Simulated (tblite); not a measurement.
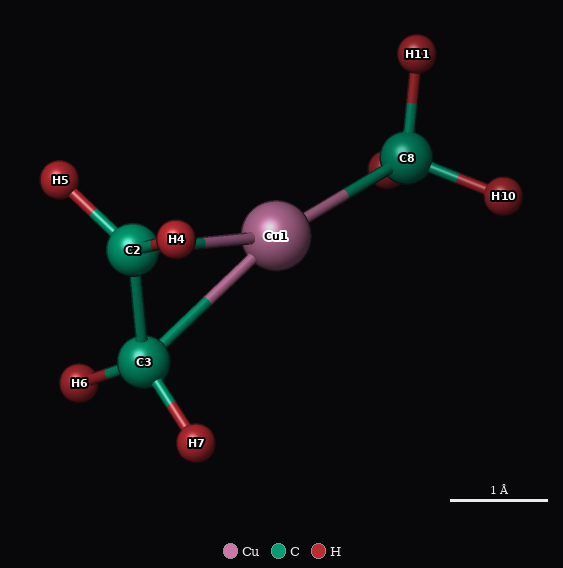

The input geometry (ball-and-stick view, seen at a tilt; atoms are numbered from 1 in the order of the input). Sticks mark near contacts. Bond lengths as drawn: C–C 1.37 Å, C–Cu 1.96 to 2.07 Å and C–H 1.08 to 1.09 Å.

## Run report: C3H7Cu, saddle-point search

System: C3H7Cu (Cu(C2H4)Me), SMILES [CH3][Cu]1<-[CH2]=[CH2]->1.
Method: GFN2-xTB saddle search (eigenvector following) and harmonic vibrations, gas phase (tblite 0.8.0).

The run did not end well.

### The input
```
{"job": {"xc": "GFN2-xTB", "basis": "xTB", "kind": "saddle"}, "charge": 0, "multiplicity": 1}
Cu     0.033242    -0.055021    -0.277800
C      0.493157     0.465012     1.671149
C     -0.470391    -0.505079     1.641967
H      1.531530     0.219168     1.855420
H      0.232424     1.506750     1.806089
H     -1.517599    -0.252300     1.755073
H     -0.220591    -1.546947     1.803286
C     -0.011678     0.026455    -2.232546
H     -1.020172     0.137258    -2.643885
H      0.396460    -0.860171    -2.727819
H      0.553617     0.864873    -2.650936
```

The first line tells a small driver script what to run in tblite; the rest is the geometry in Å.

Run as:
```bash
OMP_NUM_THREADS=1 python <driver script> task.json out
```

### Log
```
step      E/eV     max force
  0    -375.87648   0.0788
  1    -375.88021   0.0748
  2    -375.88222   0.1189
  3    -375.89061   0.2073
  4    -375.88797   0.1805
  5    -375.89769   0.2221
  6    -375.90704   0.2042
  7    -375.91901   0.1261
  8    -375.93117   0.0972
  9    -375.94094   0.2934
 10    -375.92158   0.1274
 11    -375.92152   0.0712
 12    -375.91650   0.1105
 13    -375.91074   0.1254
 14    -375.90428   0.1185
 15    -375.89369   0.1516
 16    -375.87620   0.1057
 17    -375.85395   0.2569
 18    -375.86875   0.0584
 19    -375.86006   0.0899
 20    -375.85265   0.1162
 21    -375.84805   0.0544
 22    -375.83850   0.1413
 23    -375.84496   0.0500
 24    -375.84188   0.0547
 25    -375.83756   0.0695
 26    -375.83409   0.0512
 27    -375.83333   0.1115
 28    -375.83170   0.0512
 29    -375.82889   0.0522
 30    -375.82675   0.0521
 31    -375.82160   0.0532
 32    -375.81736   0.0555
 33    -375.81304   0.0775
 34    -375.81297   0.1020
 35    -375.81492   0.0945
 36    -375.80762   0.0572
 37    -375.80356   0.1041
 38    -375.80383   0.0575
 39    -375.79930   0.0586
 40    -375.79611   0.0596
 41    -375.79139   0.0609
 42    -375.78731   0.0637
 43    -375.78311   0.0638
 44    -375.77973   0.0658
 45    -375.77719   0.0667
 46    -375.77193   0.0667
 47    -375.76726   0.0693
 48    -375.76253   0.0716
 49    -375.75776   0.0735
 50    -375.75348   0.0750
 51    -375.74843   0.0751
 52    -375.74317   0.0778
 53    -375.73798   0.0789
 54    -375.73309   0.0807
 55    -375.72910   0.0830
 56    -375.72252   0.0823
 57    -375.71284   0.0872
 58    -375.70440   0.0903
 59    -375.69630   0.0946
 60    -375.68962   0.0981
 61    -375.67916   0.0956
 62    -375.66596   0.1008
 63    -375.65165   0.1082
 64    -375.63643   0.1667
 65    -375.62985   0.1239
 66    -375.67521   0.1362
 67    -375.71386   0.2321
 68    -375.69202   0.0897
 69    -375.71367   0.0978
 70    -375.72899   0.1085
lowest wavenumbers (cm-1): 64.5 98.5 133.5 171.5 349.1 364.9
```

### Trajectory as extended XYZ (Å, eV, eV/Å), 10 of the 12 frames kept, from step=0 to step=70
```
11
Properties=species:S:1:pos:R:3:forces:R:3 step=0 energy=-375.87648
Cu    0.0332   -0.0550   -0.2778   -0.0680   0.0380   0.0120
C     0.4932    0.4650    1.6711   -0.0020  -0.0270   0.0280
C    -0.4704   -0.5051    1.6420    0.0190   0.0020   0.0270
H     1.5315    0.2192    1.8554   -0.0300  -0.0140  -0.0320
H     0.2324    1.5068    1.8061   -0.0060  -0.0220  -0.0310
H    -1.5176   -0.2523    1.7551    0.0220   0.0000   0.0020
H    -0.2206   -1.5469    1.8033    0.0110   0.0220   0.0080
C    -0.0117    0.0265   -2.2325    0.0410  -0.0090  -0.0090
H    -1.0202    0.1373   -2.6439    0.0070   0.0080   0.0130
H     0.3965   -0.8602   -2.7278    0.0070   0.0000   0.0040
H     0.5536    0.8649   -2.6509   -0.0030   0.0020  -0.0220
11
Properties=species:S:1:pos:R:3:forces:R:3 step=6 energy=-375.90704
Cu   -0.1143   -0.1021   -0.2806   -0.1470  -0.1410  -0.0150
C     0.5095    0.4583    1.6750    0.0350   0.0180  -0.0260
C    -0.4802   -0.4878    1.6391   -0.0420  -0.0200  -0.0240
H     1.5445    0.1801    1.8021    0.0130   0.0140  -0.0280
H     0.2814    1.5013    1.8309    0.0110   0.0180  -0.0300
H    -1.5157   -0.2087    1.8157    0.0140   0.0150   0.0430
H    -0.2449   -1.5381    1.7871    0.0200   0.0040   0.0460
C     0.0128    0.0500   -2.2362   -0.0010   0.0080   0.0250
H    -0.9987    0.0494   -2.6626    0.0130   0.0260  -0.0040
H     0.5032   -0.8186   -2.6886    0.0400   0.0110  -0.0010
H     0.5024    0.9162   -2.6821    0.0420   0.0470   0.0140
11
Properties=species:S:1:pos:R:3:forces:R:3 step=12 energy=-375.91650
Cu   -0.1944   -0.1969   -0.3094   -0.0410  -0.0340  -0.0020
C     0.5094    0.4859    1.7324   -0.0200  -0.0170  -0.0410
C    -0.4525   -0.4891    1.6359    0.0100   0.0100   0.0050
H     1.5515    0.2401    1.8651   -0.0110  -0.0010  -0.0670
H     0.2499    1.5223    1.8828   -0.0010  -0.0110  -0.0660
H    -1.4956   -0.2339    1.8238    0.0050  -0.0040   0.0400
H    -0.1796   -1.5307    1.8059   -0.0030   0.0020   0.0400
C    -0.0061    0.0337   -2.2776   -0.0080   0.0390  -0.0410
H    -0.9936    0.1633   -2.7468    0.1020   0.0060   0.0420
H     0.4153   -0.8612   -2.7556   -0.0020   0.0660   0.0270
H     0.5957    0.8666   -2.6565   -0.0310  -0.0540   0.0640
11
Properties=species:S:1:pos:R:3:forces:R:3 step=25 energy=-375.83756
Cu   -0.1700   -0.1857   -0.4052   -0.0080  -0.0090   0.0110
C     0.5079    0.5348    2.0119   -0.0140  -0.0120  -0.0430
C    -0.3582   -0.4345    1.5827   -0.0020   0.0020   0.0140
H     1.5455    0.3215    2.2117   -0.0040   0.0030  -0.0510
H     0.1757    1.5364    2.2329    0.0030  -0.0070  -0.0520
H    -1.4322   -0.2490    1.6914   -0.0020  -0.0110   0.0230
H    -0.0441   -1.4801    1.6697   -0.0090  -0.0040   0.0230
C    -0.0643   -0.0267   -2.4172    0.0120   0.0060  -0.0220
H    -1.0177    0.2784   -2.8707    0.0540  -0.0030   0.0270
H     0.1844   -0.9813   -2.9026   -0.0040   0.0610   0.0330
H     0.6730    0.6863   -2.8047   -0.0280  -0.0250   0.0370
11
Properties=species:S:1:pos:R:3:forces:R:3 step=31 energy=-375.82160
Cu   -0.1561   -0.1616   -0.4220   -0.0110  -0.0120   0.0120
C     0.5185    0.5261    2.0630   -0.0050  -0.0050  -0.0400
C    -0.3508   -0.4071    1.5686   -0.0080  -0.0090   0.0120
H     1.5455    0.2850    2.2843    0.0020   0.0040  -0.0530
H     0.2001    1.5268    2.3061    0.0030   0.0040  -0.0530
H    -1.4238   -0.2020    1.6557   -0.0090  -0.0120   0.0250
H    -0.0592   -1.4614    1.6336   -0.0110  -0.0110   0.0250
C    -0.0722   -0.0361   -2.4404    0.0060   0.0080   0.0160
H    -1.0468    0.1955   -2.8894    0.0130   0.0110   0.0120
H     0.2338   -0.9803   -2.9092    0.0110   0.0120   0.0120
H     0.6111    0.7151   -2.8504    0.0090   0.0090   0.0310
11
Properties=species:S:1:pos:R:3:forces:R:3 step=38 energy=-375.80383
Cu   -0.1457   -0.1311   -0.4390   -0.0150  -0.0140   0.0130
C     0.5490    0.4949    2.1132   -0.0030  -0.0040  -0.0410
C    -0.3628   -0.3566    1.5542   -0.0110  -0.0110   0.0130
H     1.5482    0.1752    2.3608    0.0020   0.0070  -0.0570
H     0.2933    1.5084    2.3764    0.0060   0.0050  -0.0570
H    -1.4215   -0.0771    1.6154   -0.0110  -0.0140   0.0280
H    -0.1474   -1.4309    1.5998   -0.0150  -0.0110   0.0280
C    -0.0776   -0.0482   -2.4631    0.0050   0.0100   0.0040
H    -1.0826   -0.0500   -2.9074    0.0310   0.0120   0.0130
H     0.4282   -0.9118   -2.9138    0.0060   0.0240   0.0170
H     0.4190    0.8271   -2.8967    0.0040  -0.0040   0.0390
11
Properties=species:S:1:pos:R:3:forces:R:3 step=44 energy=-375.77973
Cu   -0.1165   -0.1059   -0.4589   -0.0190  -0.0180   0.0130
C     0.5423    0.4975    2.1712   -0.0030  -0.0030  -0.0440
C    -0.3330   -0.3375    1.5362   -0.0130  -0.0140   0.0150
H     1.5342    0.1783    2.4477    0.0030   0.0100  -0.0650
H     0.2644    1.4971    2.4638    0.0100   0.0060  -0.0640
H    -1.3971   -0.0699    1.5688   -0.0120  -0.0180   0.0340
H    -0.1057   -1.4112    1.5526   -0.0190  -0.0120   0.0330
C    -0.0884   -0.0572   -2.4882    0.0020   0.0090  -0.0070
H    -1.1039   -0.0324   -2.9087    0.0490   0.0130   0.0150
H     0.3748   -0.9490   -2.9313    0.0020   0.0400   0.0200
H     0.4288    0.7902   -2.9531   -0.0010  -0.0130   0.0500
11
Properties=species:S:1:pos:R:3:forces:R:3 step=57 energy=-375.71284
Cu   -0.0487   -0.0374   -0.4999   -0.0300  -0.0290   0.0170
C     0.5461    0.4702    2.2855   -0.0080  -0.0030  -0.0610
C    -0.2892   -0.2617    1.4940   -0.0160  -0.0150   0.0290
H     1.4921    0.0825    2.6273    0.0200   0.0170  -0.0790
H     0.2789    1.4521    2.6419    0.0200   0.0120  -0.0840
H    -1.3408    0.0562    1.4564   -0.0280  -0.0290   0.0490
H    -0.1021   -1.3440    1.4430   -0.0310  -0.0220   0.0520
C    -0.1057   -0.0804   -2.5316    0.0130   0.0070   0.0200
H    -1.1386   -0.2032   -2.8848    0.0170   0.0190  -0.0100
H     0.4367   -0.9309   -2.9634    0.0220   0.0190   0.0170
H     0.2714    0.7967   -3.0683    0.0230   0.0220   0.0510
11
Properties=species:S:1:pos:R:3:forces:R:3 step=63 energy=-375.65165
Cu    0.0036    0.0090   -0.5282   -0.0400  -0.0330   0.0180
C     0.5413    0.4492    2.3581   -0.0290  -0.0260  -0.1010
C    -0.2508   -0.2065    1.4642    0.0040   0.0000   0.0670
H     1.4477    0.0126    2.7464    0.0190   0.0230  -0.0990
H     0.2749    1.4152    2.7564    0.0270   0.0210  -0.0990
H    -1.2881    0.1500    1.3722   -0.0340  -0.0360   0.0660
H    -0.0856   -1.2902    1.3639   -0.0430  -0.0290   0.0670
C    -0.1181   -0.0977   -2.5554    0.0020   0.0250   0.0270
H    -1.1546   -0.3080   -2.8538    0.0210   0.0210  -0.0130
H     0.4642   -0.9197   -2.9875    0.0410   0.0050   0.0090
H     0.1655    0.7862   -3.1364    0.0310   0.0290   0.0570
11
Properties=species:S:1:pos:R:3:forces:R:3 step=70 energy=-375.72899
Cu   -0.0596   -0.0529   -0.4902   -0.0330  -0.0230   0.0110
C     0.5520    0.4700    2.2610   -0.0370  -0.0440  -0.0920
C    -0.3070   -0.2717    1.5009    0.0270   0.0170   0.0690
H     1.4998    0.0790    2.5960   -0.0070   0.0210  -0.0850
H     0.3023    1.4638    2.5960    0.0180   0.0080  -0.0760
H    -1.3560    0.0561    1.4716   -0.0120  -0.0270   0.0540
H    -0.1337   -1.3568    1.4708   -0.0310  -0.0120   0.0510
C    -0.0989   -0.0772   -2.5208   -0.0150   0.0400  -0.0020
H    -1.1271   -0.2204   -2.8842    0.0530   0.0210   0.0000
H     0.4680   -0.9078   -2.9585    0.0250   0.0130   0.0060
H     0.2603    0.8178   -3.0426    0.0100  -0.0150   0.0640
```

### Outcome

- outcome: not converged
- total energy: −375.7290 eV
- point group: C1
- hardware: 1 CPU thread, shared host
- wall time: 3.6 s
- peak memory: 0.19 GiB

### Diagnosis

The run did not converge. At least one of its steps failed, so the values that rest on that step are not results.

Hardware: one thread of Arm Neoverse V2. The machine was shared with other jobs.
